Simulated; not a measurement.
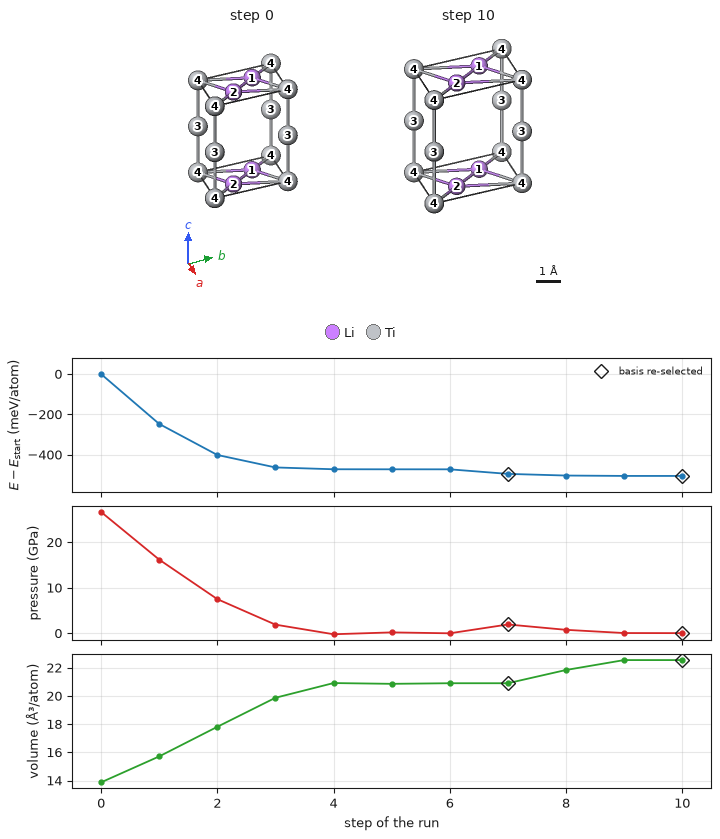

First and last geometry of a relaxation of solid LiTi (a generated structure, set up in P6/mmm) (coarse preliminary run), with the history of the run. The picture is a ball-and-stick view of the cell of the calculation, seen slightly off an axis.

These are results of an electronic-structure code, DFT PBE, scalar-relativistic, plane waves, PAW, not measurements.

Input
```yaml
crystal:
  lattice:
    - [3.99910829, 0.0, 0.0]
    - [-1.99955415, 3.46332937, 0.0]
    - [0.0, 0.0, 4.00545419]
  atoms:
    - { symbol: Li, position: [0.33333333, 0.66666667, 0.0] }
    - { symbol: Li, position: [0.66666667, 0.33333333, 0.0] }
    - { symbol: Ti, position: [0.0, 0.0, 0.5] }
    - { symbol: Ti, position: [0.0, 0.0, 0.0] }
basis:
  ecutwfc: 420
kpoints:
  mp_grid: { grid: [6, 6, 4] }
hamiltonian:
  xc: pbe
scf:
  occupations: { method: gaussian, width: 0.1 }
  lower_state_search: "off"
output:
  forces: true
  stress: true
  eigenvalues: true
relax:
  adjacent_minimum: "off"
  f_tol: 0.04
  max_steps: 70
  cell: { stress_tol: 0.4 }
```

Launched with:
```bash
dft run input.yaml --threads 1 --pin off --max-ram 2560MiB --backend cpu --events-out ev --progress --plain --runs-dir out
```

Q: Did the run converge, and what did it change?

A: It converged. The energy falls by 505 meV per atom in 8 accepted moves (10 points after the start). All forces vanish by symmetry, so only the cell relaxes. Pressure: 26.67 GPa at the start and 0.03 GPa at the end. At 2 points the geometry stayed and the basis and grid were re-selected for the new cell (energy shift of 22.6 meV per atom at most each time). No atom moves by more than 0.005 Å relative to the cell. Cell: a = b 3.999 → 4.811 Å (+20.3 %), c 4.005 → 4.499 Å (+12.3 %). Volume +62.5 %. Near-neighbour distances that change, for instance: Li1–Li2 2.309 → 2.778 Å, Li1–Ti4 2.309 → 2.778 Å, Ti3–Ti4 2.003 → 2.249 Å. The space group stays P6/mmm (No. 191).

| step | E − E(0), meV/atom | pressure, GPa | volume, Å³/atom | note |
| --- | --- | --- | --- | --- |
| 0 | 0.00 | 26.67 | 13.869 |  |
| 1 | -247.28 | 16.19 | 15.709 |  |
| 2 | -401.17 | 7.51 | 17.810 |  |
| 3 | -463.05 | 1.90 | 19.869 |  |
| 4 | -472.09 | -0.21 | 20.913 |  |
| 5 | -472.32 | 0.20 | 20.859 |  |
| 6 | -472.41 | 0.00 | 20.901 |  |
| 7 | -495.01 | 1.94 | 20.901 | same geometry, new basis |
| 8 | -503.25 | 0.76 | 21.840 |  |
| 9 | -505.15 | 0.05 | 22.543 |  |
| 10 | -505.25 | 0.03 | 22.543 | same geometry, new basis |

Limits of the set-up: the k-point mesh may be coarse for a cell with partly filled bands.

Cost: the PBE cell relaxation behind this (4 atoms in its input) took 18 s of wall time on one thread of Arm Neoverse V2, with a peak memory of 0.36 GiB. The host was shared with other jobs. The program was a development build.
